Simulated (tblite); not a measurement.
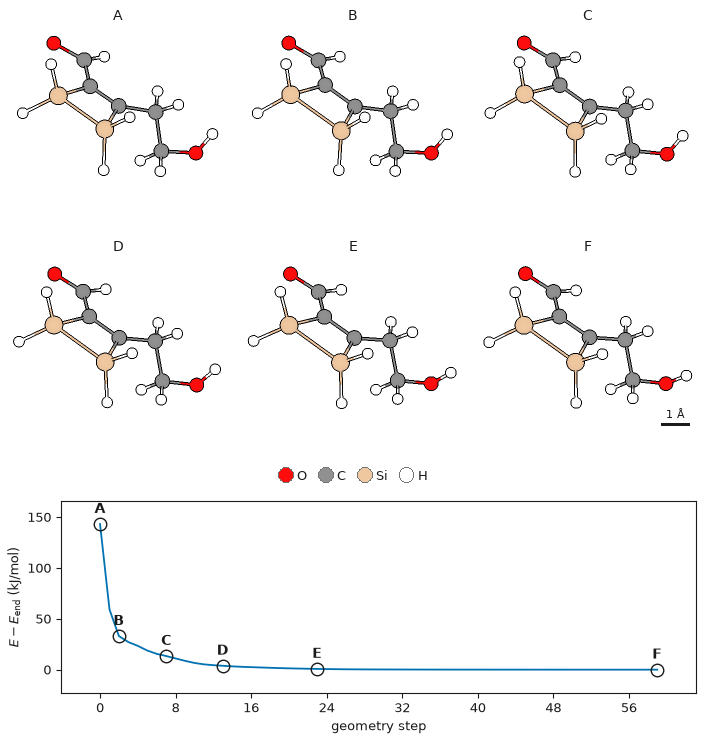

Frames of a relaxation of C5H10O2Si2, marked on the history of the run. A ball-and-stick model, seen from a free direction.

Theory: GFN2-xTB geometry optimisation, gas phase in tblite. 

What happens along the run?

Answer. An H atom moves most after the best rigid fit: 0.41 Å. By element the largest moves are H 0.41 Å, Si 0.17 Å, O 0.13 Å, C 0.12 Å. Near-neighbour distances that change, for instance: Si–Si 2.111 → 2.344 Å, C–Si 1.790 → 1.909 Å, C–Si 1.831 → 1.922 Å, C–C 1.523 → 1.444 Å. Among the angles between lasting bonds that change: C–C–H 116.6° → 108.8°, H–Si–H 112.5° → 105.5°, C–C–O 107.0° → 112.7°. Among other motions, torsion angles change about C–O by about 30°. The energy falls by 143.2 kJ/mol in 59 geometry steps. From step 0 to 2: a Si atom moves most (0.11 Å), energy −110.1 kJ/mol. From step 2 to 7: an H atom moves most (0.09 Å), energy −19.6 kJ/mol. From step 7 to 13: an H atom moves most (0.13 Å), energy −9.59 kJ/mol. From step 13 to 23: an H atom moves most (0.13 Å), energy −3.10 kJ/mol. From step 23 to 59: an H atom moves most (0.11 Å), energy −0.74 kJ/mol.

| step | E − E(0), kJ/mol |
| --- | --- |
| 0 | 0.00 |
| 1 | -83.93 |
| 2 | -110.13 |
| 3 | -116.03 |
| 4 | -119.76 |
| 5 | -124.32 |
| 6 | -127.59 |
| 7 | -129.73 |
| 8 | -132.11 |
| 9 | -134.48 |
| 10 | -136.54 |
| 13 | -139.32 |
| 15 | -140.33 |
| 18 | -141.30 |
| 20 | -141.85 |
| 23 | -142.42 |
| 25 | -142.68 |
| 28 | -142.90 |
| 31 | -142.98 |
| 33 | -143.03 |
| 36 | -143.07 |
| 38 | -143.08 |
| 41 | -143.10 |
| 44 | -143.11 |
| 46 | -143.12 |
| 49 | -143.13 |
| 51 | -143.14 |
| 54 | -143.15 |
| 56 | -143.15 |
| 59 | -143.16 |

The GFN2-xTB geometry optimisation behind this (19 atoms in its input) took 0.93 s of wall time on one thread of Arm Neoverse N1, with a peak memory of 0.18 GiB. The host was shared, so the time is rough.
